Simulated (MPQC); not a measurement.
**MgCl2 (SMILES [Cl][Mg][Cl]): B3LYP-star/3-21++G (Cartesian functions)**

Aim: the energy change on altering one bond length of MgCl2 at B3LYP*/3-21++G (Cartesian functions), from 2 runs. 

The calculation is run with MPQC 2.3.1.

5 further runs of the same task are left out: 2 that didn't finish, 3 set aside as unsound or not needed.

### Step 1. Starting point

MgCl2: 3 atoms, total charge 0, spin state singlet. As SMILES, `[Cl][Mg][Cl]`. The shape comes from GFN2-xTB, which is rough for such elements, and wasn't checked as a minimum.

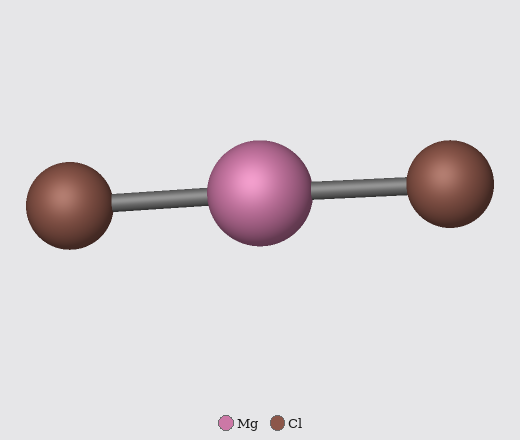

Viewed from a chosen angle; magnesium pink, chlorine brown.

### Step 2. Energy and forces at B3LYP-star/3-21++G (Cartesian functions)

input.in

```
% Cl2Mg
molecule<Molecule>: (
   symmetry = c1
   unit = angstrom
   { atoms geometry } = {
      Mg [ -0.012090 -0.006970 -0.000690 ]
      Cl [ -0.010090 -0.016320 2.119970 ]
      Cl [ 0.022170 0.023290 -2.119290 ]
   }
)
basis<GaussianBasisSet>: (
   name = "3-21++G"
   molecule = $:molecule
)
mpqc: (
   checkpoint = no
   savestate = no
   restart = no
   do_energy = yes
   do_gradient = yes
   optimize = no
   mole<CLKS>: (
      molecule = $:molecule
      basis = $:basis
      total_charge = 0
      memory = 1000000000
      print_evals = yes
      print_npa = yes
      maxiter = 100
      functional<SumDenFunctional>: (
         a0 = 0.15
         coefs = [ 0.85 0.72 0.19 0.81 ]
         funcs: [ <SlaterXFunctional>: () <Becke88XFunctional>: () <VWN1LCFunctional>: ( rpa = yes ) <LYPCFunctional>: () ]
      )
      integrator<RadialAngularIntegrator>: ( grid = xfine )
      guess_wavefunction<CLHF>: (
         molecule = $:molecule
         total_charge = 0
         memory = 1000000000
         value_accuracy = 1e-3
         basis<GaussianBasisSet>: (
            name = "3-21G"
            molecule = $:molecule
         )
      )
   )
)
```

On the command line:

```console
$ mpqc input.in > input.out
```

What it wrote:

```text
MPQC: Massively Parallel Quantum Chemistry
[...]
      CLSCF::init: total charge = 0
[...]
      nbasis = 39
[...]
      iter     1 energy = -1111.2202953517 delta = 3.02732e-01
[...]
  Integrated electron density error = 0.007498278656
  iter     1 energy = -1114.7973476380 delta = 2.42709e-01
  Integrated electron density error = -0.054518590437
  iter     2 energy = -1107.9669125949 delta = 1.39331e+02
[...]
  Integrated electron density error = -0.000010901947
  iter    16 energy = -1114.8205387601 delta = 6.49931e-07
  Integrated electron density error = -0.000010901948
  iter    17 energy = -1114.8205387601 delta = 1.69986e-07
  Integrated electron density error = -0.000010901934
  iter    18 energy = -1114.8205387601 delta = 1.82272e-08
[...]
  LUMO is    24   A =  -0.094041
  total scf energy = -1114.8205387601
[...]
  Integrated electron density error = -0.000010915755
  Total Gradient:
[...]
Value of the MolecularEnergy: -1114.8205387601
  Gradient of the MolecularEnergy:
      1    0.0004375601
      2    0.0002569426
      3   -0.0005541309
      4    0.0000976551
      5    0.0002596759
      6   -0.0390017339
      7   -0.0005352152
      8   -0.0005166185
      9    0.0395558647
  Closed Shell Kohn-Sham (CLKS) Parameters:
    Function Parameters:
[...]
        symmetry = c1
[...]
```

Run time: 25 s. Hardware: 1 thread of Intel Xeon at 2.50GHz (Skylake/Cascade Lake), shared host.

### Step 3. The distorted shape, same level

input.in

```
molecule<Molecule>: (
  symmetry = c1
  unit = angstrom
  { atoms geometry } = {
    Mg [ -0.008664    -0.003944    -0.212534 ]
    Cl [ -0.006664    -0.013294     1.908126 ]
    Cl [ 0.022170     0.023290    -2.119290 ]
  }
)
basis<GaussianBasisSet>: (
  name = "3-21++G"
  molecule = $:molecule
)
mpqc: (
  checkpoint = no
  savestate = no
  restart = no
  do_energy = yes
  do_gradient = yes
  optimize = no
  mole<CLKS>: (
    molecule = $:molecule
    basis = $:basis
    total_charge = 0
    memory = 1000000000
    print_evals = yes
    print_npa = yes
    maxiter = 100
    functional<SumDenFunctional>: (
      a0 = 0.15
      coefs = [ 0.85 0.72 0.19 0.81 ]
      funcs: [ <SlaterXFunctional>: () <Becke88XFunctional>: () <VWN1LCFunctional>: ( rpa = yes ) <LYPCFunctional>: () ]
    )
    integrator<RadialAngularIntegrator>: ( grid = xfine )
    guess_wavefunction<CLHF>: (
      molecule = $:molecule
      total_charge = 0
      memory = 1000000000
      value_accuracy = 1e-3
      basis<GaussianBasisSet>: (
        name = "3-21G"
        molecule = $:molecule
      )
    )
  )
)
```

On the command line:

```console
$ mpqc -o input.out input.in
```

What it wrote:

```text
MPQC: Massively Parallel Quantum Chemistry
[...]
      CLSCF::init: total charge = 0
[...]
      nbasis = 39
[...]
      iter     1 energy = -1111.3007180708 delta = 3.03215e-01
[...]
  Integrated electron density error = 0.003387377368
  iter     1 energy = -1114.7565672884 delta = 2.43254e-01
  Integrated electron density error = -0.049064792244
  iter     2 energy = -1107.4729363956 delta = 2.36424e+02
[...]
  Integrated electron density error = -0.000003489670
  iter    17 energy = -1114.7846063861 delta = 8.76337e-07
  Integrated electron density error = -0.000003489444
  iter    18 energy = -1114.7846063861 delta = 1.44846e-07
  Integrated electron density error = -0.000003489445
  iter    19 energy = -1114.7846063861 delta = 2.71803e-08
[...]
  LUMO is    24   A =  -0.083843
  total scf energy = -1114.7846063861
[...]
  Integrated electron density error = -0.000003501030
  Total Gradient:
[...]
Value of the MolecularEnergy: -1114.7846063861
  Gradient of the MolecularEnergy:
      1    0.0022374661
      2    0.0018516133
      3   -0.1149631487
      4    0.0001044800
      5    0.0002647620
      6   -0.0392415218
      7   -0.0023419462
      8   -0.0021163753
      9    0.1542046705
  Closed Shell Kohn-Sham (CLKS) Parameters:
    Function Parameters:
[...]
        symmetry = c1
[...]
```

Wall time 26 s (1 thread of Intel Xeon at 2.50GHz (Skylake/Cascade Lake), shared host).

### Step 4. Outcome

At B3LYP*/3-21++G (Cartesian functions):

| quantity | value |
| --- | --- |
| first shape: total energy | -1114.82054 Eh |
| first shape: HOMO energy | -8.68 eV |
| first shape: LUMO energy | -2.56 eV |
| first shape: HOMO–LUMO gap | 6.12 eV |
| first shape: largest force on an atom | 2.034 eV/Å |
| distorted shape: total energy | -1114.78461 Eh |
| distorted shape: HOMO energy | -8.62 eV |
| distorted shape: LUMO energy | -2.28 eV |
| distorted shape: HOMO–LUMO gap | 6.34 eV |
| distorted shape: largest force on an atom | 7.931 eV/Å |
| energy change with the Mg1–Cl3 bond shortened from 2.119 to 1.907 Å | 0.978 eV |

What this shows: With the Mg1–Cl3 bond shortened from 2.119 to 1.907 Å the energy rises by 0.98 eV (94.3 kJ/mol). The first shape isn't relaxed at this level, so the change isn't measured from a minimum. The largest force (first shape) is 2.03 eV/Å: the shape isn't a stationary point for this species at this level.
